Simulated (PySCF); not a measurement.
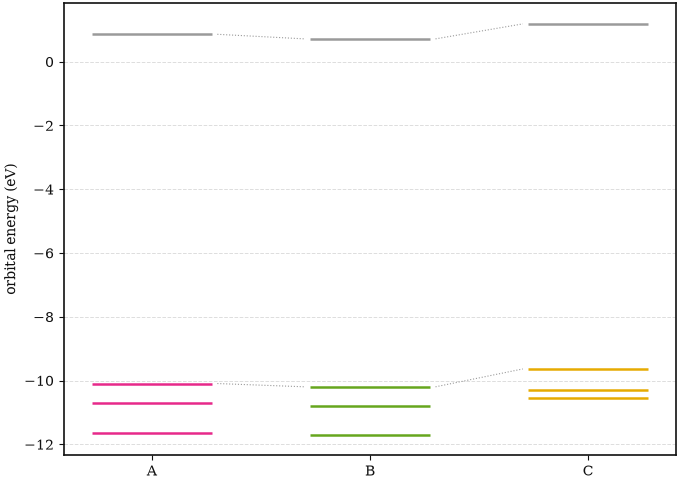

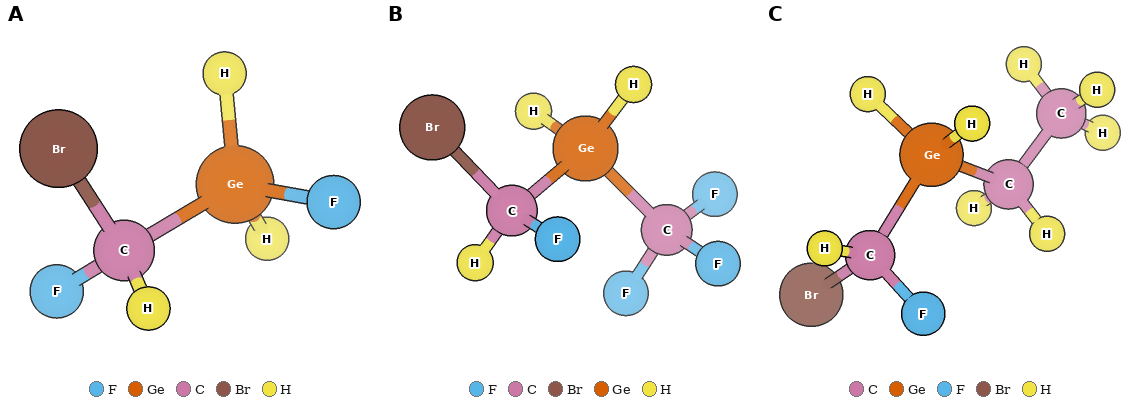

Related molecules: A is CH₃BrF₂Ge, SMILES [F][GeH2][C@H](F)Br, singlet; B is C₂H₃BrF₄Ge, SMILES F[C@@H](Br)[GeH2][C](F)(F)F, singlet; C is C₃H₈BrFGe, SMILES C[CH2][GeH2][C@H](F)Br, singlet. Frontier orbital energies, ωB97X-D/def2-SVPD with PySCF, at a GFN2-xTB geometry (no frequency check); drawn are at most three filled levels and, in grey, the LUMO with any level within 0.03 eV of it; dotted lines join the HOMOs and the LUMOs.

### What does the change do to the frontier levels?

From A to B the HOMO falls by 0.10 eV and the LUMO falls by 0.14 eV, so the separation goes from 10.95 to 10.91 eV. From A to C the HOMO rises by 0.46 eV and the LUMO rises by 0.33 eV, so the separation goes from 10.95 to 10.82 eV.

Limits of at least one run: empty levels above zero depend strongly on the basis; one conformer of a flexible molecule; spin-orbit coupling is left out, and with Br it can shift these levels and split any degenerate set; the tight-binding geometry is rougher than a DFT one and adds to the error.

Timing: 3 timed runs behind this (TDDFT wB97X-D/def2-SVPD; inputs of 8 to 14 atoms) took 53 s to 2.2 min of wall time each, on one thread of Arm Neoverse N1. The hosts were shared, so the times are rough.
